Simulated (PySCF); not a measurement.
| atom | x (Å) | y (Å) | z (Å) |
| --- | --- | --- | --- |
| C | 2.7543 | 0.9257 | 0.9546 |
| B | 1.6036 | 0.1507 | 0.2279 |
| C | 1.8800 | -0.6399 | -1.0930 |
| Si | -0.2388 | 0.1026 | 1.0839 |
| N | -1.5065 | -0.2756 | -0.0631 |
| C | -1.6637 | 0.5472 | -1.2345 |
| C | -2.7258 | -0.9192 | 0.3535 |
| H | 2.6527 | 1.9637 | 0.5728 |
| H | 3.7716 | 0.5949 | 0.6926 |
| H | 2.6549 | 1.0064 | 2.0481 |
| H | 1.0059 | -0.8292 | -1.7317 |
| H | 2.2074 | -1.6357 | -0.7248 |
| H | 2.7204 | -0.2515 | -1.6910 |
| H | -0.5016 | 1.3740 | 1.8613 |
| H | -0.2617 | -1.0003 | 2.1051 |
| H | -0.6958 | 0.9695 | -1.5492 |
| H | -2.0543 | -0.0436 | -2.0843 |
| H | -2.3609 | 1.3986 | -1.0825 |
| H | -3.1367 | -1.5428 | -0.4629 |
| H | -3.5229 | -0.2033 | 0.6470 |
| H | -2.5401 | -1.5804 | 1.2128 |

Geometry: PBE0-D3(BJ)/def2-SVP.

All numbers below come from PySCF, CAM-B3LYP/def2-SVPD, SCF density, gas phase.

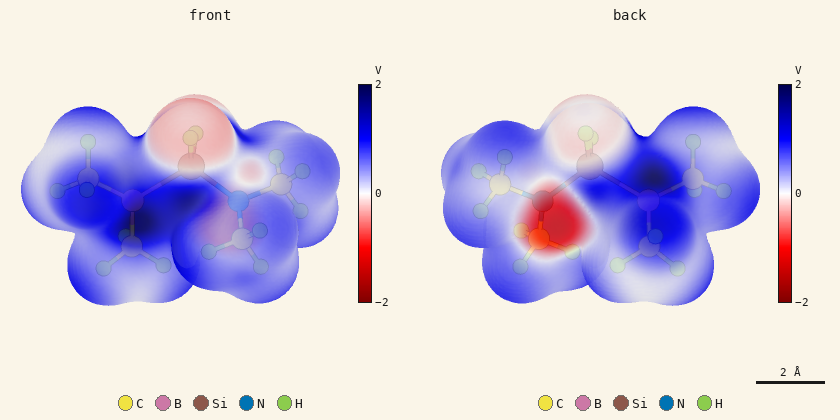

C₄H₁₄BNSi (SMILES CB(C)[SiH2]N(C)C). The electrostatic potential painted on the density surface at 0.004 e/bohr³, seen from the front and from behind; the colour scale runs from red (negative) to blue (positive).

Question: Where is the surface potential most negative and most positive?

Answer: The most negative region (about −1.2 V, or −28 kcal/mol for a unit charge) lies over N5, the most positive (about +1.9 V, or +44 kcal/mol for a unit charge) over B2. N5 is a likely acceptor of a hydrogen bond.

Question: What dipole moment does the calculation give?

Answer: Its dipole moment is 0.92 D.

The TDDFT CAM-B3LYP/def2-SVPD run behind this (21 atoms in its input) needed 5.9 min (wall time) on one thread of Arm Neoverse N1, with a peak memory of 1.3 GiB. The host was shared with other jobs, which can slow a run.
